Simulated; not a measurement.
# TeWSe (2H monolayer (Janus)): band edges against the vacuum level, part 2 of 2

How far do hybrids and GW move each band edge of TeWSe (2H monolayer (Janus)) on an absolute scale?

Density functionals and G0W0, plane waves, PAW, Coulomb interaction cut off across the vacuum. Known limits of the many-body steps: not at the basis limit; coarse mesh for a sheet; no spin-orbit coupling.

So far. Step 3 (HSE06, 6×6×1 mesh): The gap stands +0.46 eV against PBEsol. Step 4 (PBE0, 6×6×1 mesh): The gap stands +1.12 eV against PBEsol, and the conduction bottom moves to (0.333, 0.333, 0.000).

**5. G0W0@PBEsol, 118 bands, 6×6×1 mesh**

G0W0 replaces the xc potential by the self-energy, built once from these orbitals. Only a window of levels is corrected, while the sums run over the empty bands that the input names. This step takes PAW set soft_1 files.

This step: G0W0 on PBEsol, plane waves, PAW; PAW set soft_1.

File input.yaml:

```yaml
crystal:
  lattice:
    - [3.3814410947, 0.0, 0.0]
    - [-1.6907205473, 2.9284138894, 0.0]
    - [0.0, 0.0, 30.2]
  atoms:
    - { symbol: W, position: [0.3333333333, 0.6666666667, 0.5041438532] }
    - { symbol: Se, position: [0.6666666667, 0.3333333333, 0.5577226774] }
    - { symbol: Te, position: [0.6666666667, 0.3333333333, 0.4422773226] }
  periodic: [true, true, false]
kpoints:
  mp_grid: { grid: [6, 6, 1] }
hamiltonian:
  xc: pbesol
  pseudopotentials: { kind: paw, paw: { folder: soft_1 }, xc_functional: pbe }
scf:
  occupations: { method: fixed }
gw:
  n_empty_bands: 95
  ecut_chi: 27.0
  qp_bands: [v2, c2]
  qp_kpoints: band_edges
  screening: { model: contour_deformation }
```

Command:

```
$ dft run input.yaml --threads 4 --pin off --max-ram 17510MiB --backend cpu --events-out ev --progress --plain --runs-dir out
```

Numbers of over 12 decimals in the logs are rounded to 6 here.

What it wrote:

```text
[...]
Crystal: 3 atoms, lattice volume = 299.048 Å³
Basis set: ecut = 420 eV, 5885 PW (Γ)
Bands: 28, of which v1, the nominal top of the filled ones, is band 23 counted from 1 (22 counted from 0)
Symmetry: 6 space group operations
[...]
k-points: 7 of 36 (time reversal used)
[...]
1    25     -2.3692   -13.2853    -3.3561   -17.7383  0.7438    -1.2070    -1.2724  root
[...]
6    22     -7.0499   -18.7288     2.5847   -16.3332  0.7144    -6.8623    -6.8609  root
     6    23     -4.9940   -17.8101     0.8749   -17.4140  0.7350    -4.5200    -4.5152  root
     6    24     -3.4973   -15.1852    -3.1201   -19.4602  0.7314    -2.2754    -2.3424  root
     6    25     -2.5598   -12.7463    -3.3431   -17.0973  0.7401    -1.5014    -1.5520  root
[key lines of the parts left out:]
SCF converged after 10 iterations
Free energy (F): -22584.274535 eV
Fermi energy:    -4.993992 eV
```

Run time: 29 s. Hardware: 4 threads of Arm Neoverse V1, shared host; peak memory 1 GiB.

Numbers from this step:

```
bands summed                                 : 118
plane waves in the screening matrix          : 115
G0W0 gap on the mesh                         : 2.021 eV
k of the valence top                         : 0.3333, 0.3333, 0
k of the conduction bottom                   : 0.1667, 0.1667, 0
starting gap on the mesh                     : 1.497 eV
least direct G0W0 gap on the computed points : 2.173 eV
```

The gap on the mesh goes from 1.50 eV to 2.02 eV, a correction of +0.52 eV, though a band edge has moved to another state.

**6. G0W0@PBEsol, 292 bands, 6×6×1 mesh**

Another rung: the empty bands reach about as high as the screening cutoff, so the two stay in balance.

input.yaml, as its differences from that of step 5:

```diff
@@ -18,4 +18,4 @@
 gw:
-  n_empty_bands: 95
-  ecut_chi: 27.0
+  n_empty_bands: 269
+  ecut_chi: 54.0
   qp_bands: [v2, c2]
```

What it wrote:

```text
[...]
Crystal: 3 atoms, lattice volume = 299.048 Å³
Basis set: ecut = 420 eV, 5885 PW (Γ)
Bands: 28, of which v1, the nominal top of the filled ones, is band 23 counted from 1 (22 counted from 0)
Symmetry: 6 space group operations
[...]
k-points: 7 of 36 (time reversal used)
[...]
1    25     -2.3692   -13.2853    -3.6988   -17.7383  0.7359    -1.5907    -1.6150  root
[...]
6    22     -7.0499   -18.7288     2.2638   -16.3332  0.7058    -7.1823    -7.1817  root
     6    23     -4.9940   -17.8101     0.4829   -17.4140  0.7262    -4.9073    -4.9071  root
     6    24     -3.4973   -15.1852    -3.5166   -19.4602  0.7213    -2.7182    -2.7389  root
     6    25     -2.5598   -12.7463    -3.6694   -17.0973  0.7327    -1.8595    -1.8783  root
[key lines of the parts left out:]
SCF converged after 10 iterations
Free energy (F): -22584.274535 eV
Fermi energy:    -4.993992 eV
```

Run time: 1.9 min. Hardware: 4 threads; peak memory 2.4 GiB; 7.3 min of CPU time.

This step gave:

```yaml
bands_summed: 292
plane_waves_in_the_screening_matrix: 241
g0w0_gap_on_the_mesh: 2.075 eV
k_of_the_valence_top: 0.3333, 0.3333, 0
k_of_the_conduction_bottom: 0.1667, 0.1667, 0
starting_gap_on_the_mesh: 1.497 eV
least_direct_g0w0_gap_on_the_computed_points: 2.168 eV
```

Against the run with 6×6×1 mesh, 95 empty bands, screening to 27 eV, PAW set soft_1 files, the gap moves by +0.05 eV.

**7. G0W0@PBEsol, 602 bands, 6×6×1 mesh**

input.yaml, as its differences from that of step 6:

```diff
@@ -17,5 +17,6 @@
   occupations: { method: fixed }
+  convergence: { dr2_threshold: 1.0e-10 }
 gw:
-  n_empty_bands: 269
-  ecut_chi: 54.0
+  n_empty_bands: 579
+  ecut_chi: 90.0
   qp_bands: [v2, c2]
```

What it wrote:

```text
[...]
Crystal: 3 atoms, lattice volume = 299.048 Å³
Basis set: ecut = 420 eV, 5885 PW (Γ)
Bands: 28, of which v1, the nominal top of the filled ones, is band 23 counted from 1 (22 counted from 0)
Symmetry: 6 space group operations
[...]
k-points: 7 of 36 (time reversal used)
[...]
1    25     -2.3688   -13.2853    -3.9217   -17.7383  0.7322    -1.8267    -1.8376  root
[...]
6    22     -7.0495   -18.7288     2.0128   -16.3332  0.7034    -7.4386    -7.4324  root
     6    23     -4.9936   -17.8101     0.2609   -17.4140  0.7223    -5.1292    -5.1288  root
     6    24     -3.4969   -15.1852    -3.7498   -19.4602  0.7158    -2.9628    -2.9717  root
     6    25     -2.5594   -12.7463    -3.8578   -17.0973  0.7293    -2.0575    -2.0664  root
[key lines of the parts left out:]
SCF converged after 14 iterations
Free energy (F): -22584.274535 eV
Fermi energy:    -4.993589 eV
```

The job ended after 8.9 min (4 threads; peak memory 6.1 GiB; 35 min of CPU time).

This step gave:

* bands summed: 602
* plane waves in the screening matrix: 605
* G0W0 gap on the mesh: 2.087 eV
* k of the valence top: 0.3333, 0.3333, 0
* k of the conduction bottom: 0.1667, 0.1667, 0
* starting gap on the mesh: 1.497 eV
* least direct G0W0 gap on the computed points: 2.157 eV

Against the run with 6×6×1 mesh, 269 empty bands, screening to 54 eV, PAW set soft_1 files, the gap moves by +0.012 eV.

**8. Edges on one scale**

Energies in eV below the vacuum level of the top face. Times are wall times on 4 threads of Arm Neoverse V1, shared host, good to a factor of about two.

```
                 level   mesh  ionisation potential  electron affinity  difference     time
                PBEsol  6×6×1                  5.33               3.83        1.50    5.3 s
                 HSE06  6×6×1                  5.65               3.69        1.96     80 s
                  PBE0  6×6×1                  5.98               3.36        2.62     78 s
G0W0@PBEsol, 118 bands  6×6×1                  4.85               2.83        2.02     29 s
G0W0@PBEsol, 292 bands  6×6×1                  5.24               3.17        2.07  1.9 min
G0W0@PBEsol, 602 bands  6×6×1                  5.46               3.38        2.09  8.9 min
```

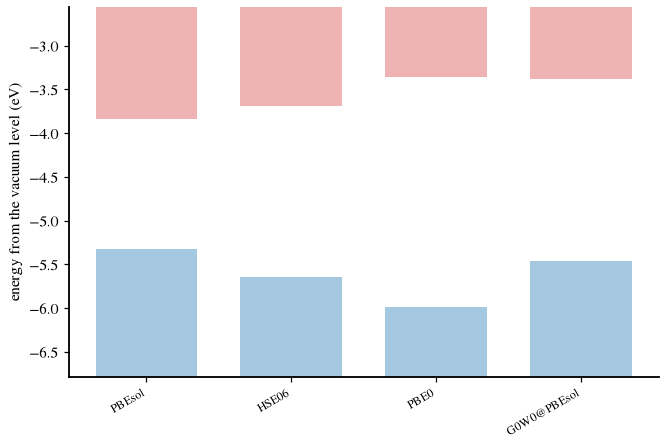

Valence (lower) and conduction (upper) bands against the vacuum level.

**9. What came out**

- PBEsol: IP 5.33 eV, EA 3.83 eV
- HSE06: IP 5.65 eV, EA 3.69 eV
- PBE0: IP 5.98 eV, EA 3.36 eV
- G0W0@PBEsol, 602 bands (short of the band limit): IP 5.46 eV, EA 3.38 eV
- estimated G0W0 limit: IP 5.67 eV, EA 3.57 eV
- known limits: not at the basis limit; coarse mesh for a sheet; no spin-orbit coupling

**Reading.** From 118 to 602 bands the ionisation potential grows by +0.61 eV while the gap changes by +0.07 eV. A line in one over the bands estimates limits of 5.67 eV and 3.57 eV; the pair below gives 5.51 eV for the first, so the estimate is still climbing and is likely low. The sheet has a dipole: the vacuum levels of its two faces differ (by 0.67 eV in one of the runs), so the bottom face's values shift. Absolute G0W0 levels, the valence edge above all, usually converge more slowly with bands than the gap, and all values hold for this one mesh. The mesh in the plane is coarse for a sheet; gap and any exciton binding can still move on denser ones. The many-body steps are scalar-relativistic: spin-orbit coupling is not in them.

[Paths, hosts, dates, memory and timing lines, banners, echoed tables and standing remarks are left out of the program output.]

[Logs are printed without paths, hosts, clocks, repeated set-up lines and the standing remarks that a program may print on its own settings, such as how far it seeks lower states.]

[Runs of the session that timed out or met a known fault of the program may be left out.]

[Cells called generated may have been cut or substituted from an entry of the Crystallography Open Database or the Materials Project.]

[Hosts, paths, dates, database ids (printed as entryN), source tags and the programs' standing remarks are cut or masked in the printed files.]
